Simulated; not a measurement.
# CH$_{5}$Si···FH$_{2}$S: what the fields show

```xyz
11

Si   -0.6000    0.2359   -0.4024
S     0.8419   -1.7441   -0.5605
H    -0.5834    0.4482   -1.8656
H    -1.8413    0.8245    0.1762
C     0.7166    1.2037    0.5155
H    -0.7773   -1.9650   -0.4405
F    -1.7237   -1.3768   -0.3300
H     1.0646   -1.8585    0.7595
H     0.4299    2.2606    0.5127
H     0.7659    0.8873    1.5614
H     1.7067    1.0843    0.0737
```

A transition-state structure; geometry: PBE0-D4/def2-TZVP.

Method: RKS PBE0-D4/def2-TZVPP.

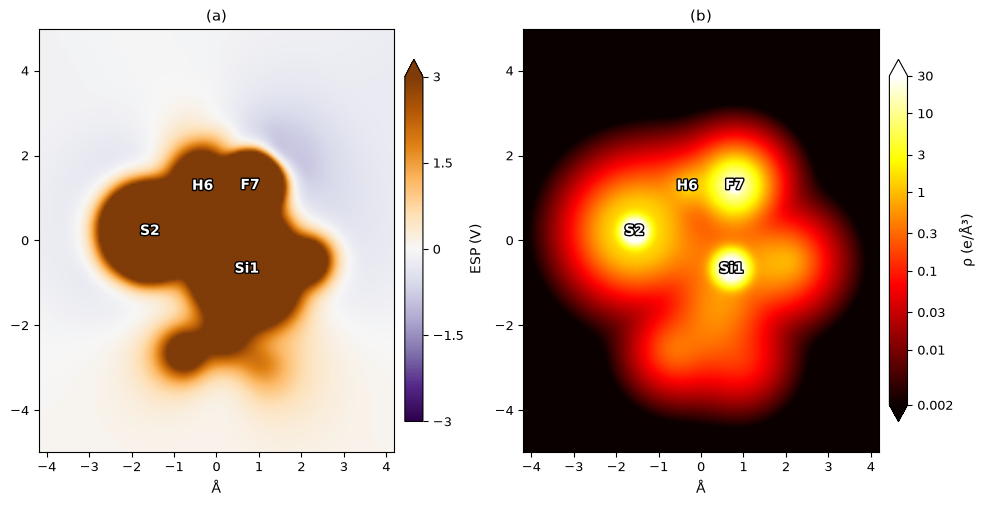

Figure 1. (a) electrostatic potential; (b) electron density on the plane of atoms S2, H6 and F7.

> What do the fields say about this system?

- The plane passes through Si, S, H and F nuclei.
- Si1···F7 (1.97 Å): the density falls to about 0.4 e/Å³ on the way.
- F7···H6 (1.12 Å): the density falls to about 1.3 e/Å³ on the way.
- Outside the dense part of the complex the potential is most negative (−0.9 V) near F7.

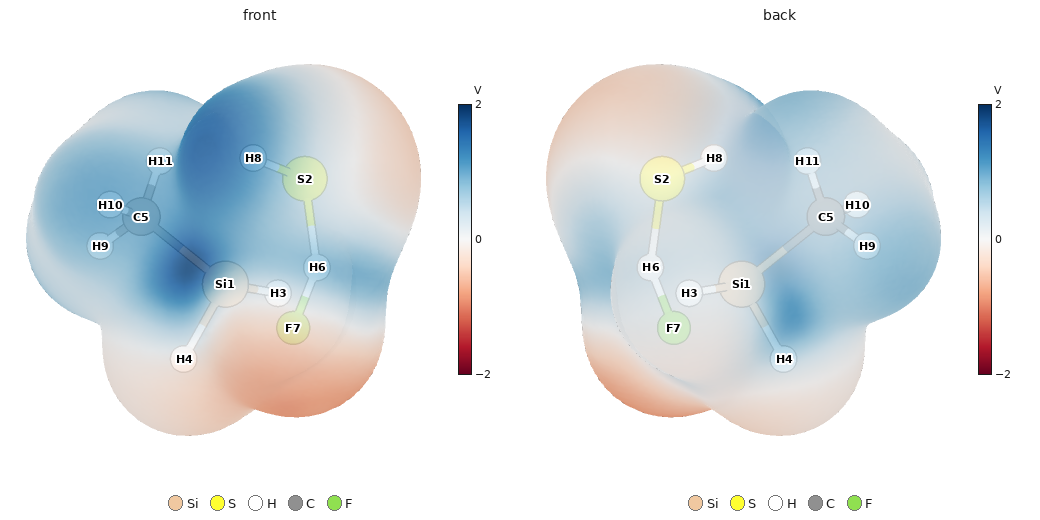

Figure 2. The electrostatic potential painted on the density surface at 0.002 e/bohr³, seen from the front and from behind; red is negative and blue positive.

> Which sites attract a positive test charge, and which a negative one?

A positive charge is drawn to the negative regions and a negative charge to the positive ones. The most negative region (about −0.8 V) lies over F7, the most positive (about +1.6 V) over Si1 and H8.

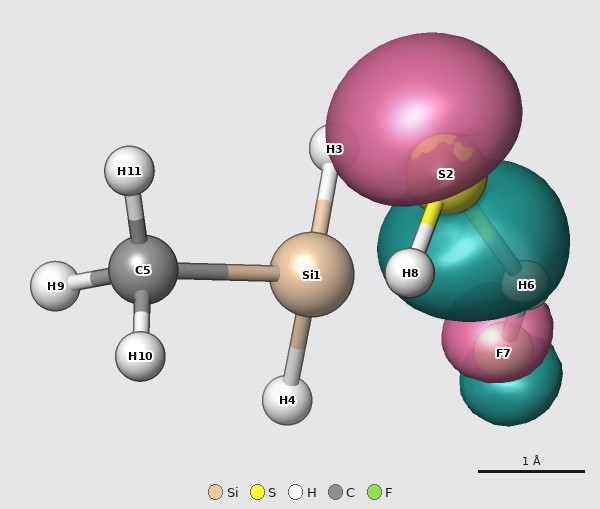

Figure 3. The HOMO−1 at ±0.2 Å⁻³ᐟ² (teal and pink are the two phases), seen from one side.

> Describe this orbital and give its energy.

It lies mainly on S2 (about 65 %), F7 (about 15 %) and H6 (about 5 %). Its energy is −8.47 eV.

The PBE0-D4/def2-TZVPP run behind this (11 atoms in its input) needed 5.5 s of wall time on 4 threads of Intel Xeon at 2.5 GHz. Launch command: `dft run in.yaml --threads 4 --pin off --events-out ev --progress --plain --max-ram 9574MiB`. The host was shared, so the time is rough. The program was a development build.
